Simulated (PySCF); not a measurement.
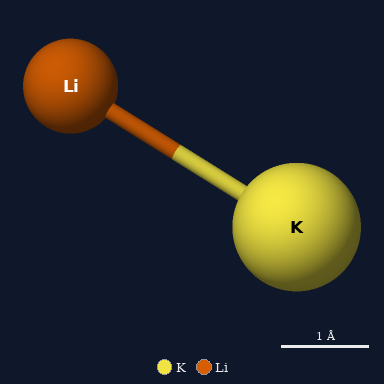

A diatomic species, drawn at its r2SCAN/STO-3G bond length. The species is neutral and a spin singlet. Program: PySCF 2.14.0; non-relativistic.

Give the equilibrium distance, the harmonic wavenumber and the dissociation energy to ground-configuration atoms with r2SCAN/STO-3G.

The species is KLi.

```
        level  r_e (Å)  ω_e (cm⁻¹)  D_e (eV)
r2SCAN/STO-3G    3.139         286      1.29
```
